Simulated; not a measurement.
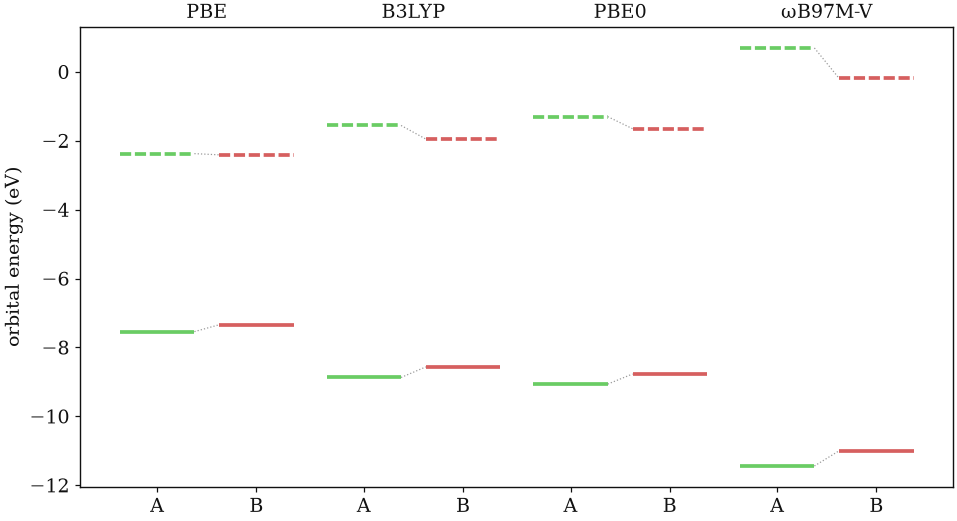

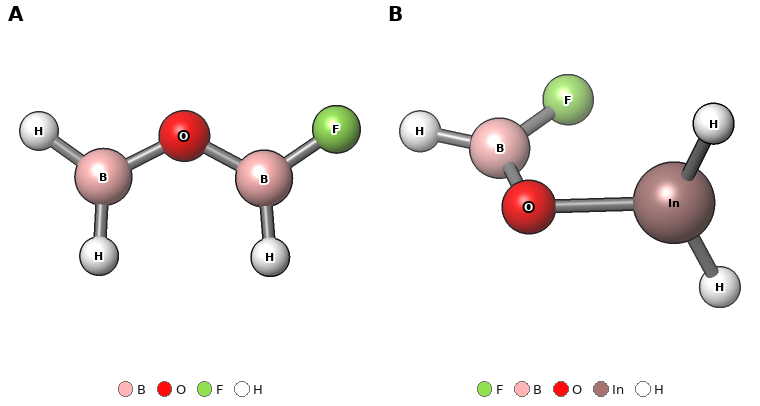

One change: A, B₂H₃OF (SMILES BOBF), becomes B, InBH₃OF (SMILES FB[O][InH2]). BH₂ on O is replaced by InH₂. HOMO (solid) and LUMO (dashed) computed in def2-TZVPP at PBE0-D4/def2-TZVP geometries, both minima by their frequencies, gas phase. Empty levels above zero depend strongly on the basis.

Q: What does the change do to HOMO and LUMO?

A: PBE: the HOMO rises by 0.20 eV, the LUMO falls by 0.03 eV, and the separation goes from 5.17 to 4.93 eV. B3LYP: the HOMO rises by 0.31 eV, the LUMO falls by 0.40 eV, and the separation goes from 7.32 to 6.61 eV. PBE0: the HOMO rises by 0.29 eV, the LUMO falls by 0.35 eV, and the separation goes from 7.76 to 7.12 eV. ωB97M-V: the HOMO rises by 0.44 eV, the LUMO falls by 0.89 eV, and the separation goes from 12.14 to 10.81 eV.

Q: Do the functionals agree on the effect?

A: They agree on the direction for both levels; the HOMO shift lies between 0.20 and 0.44 eV and the LUMO shift between −0.89 and −0.03 eV, while the separations themselves differ by up to 7.0 eV between functionals.

Known limits of this run: core potentials past krypton; spin-orbit coupling is left out, and with In it can shift these values; one conformer of each flexible molecule.
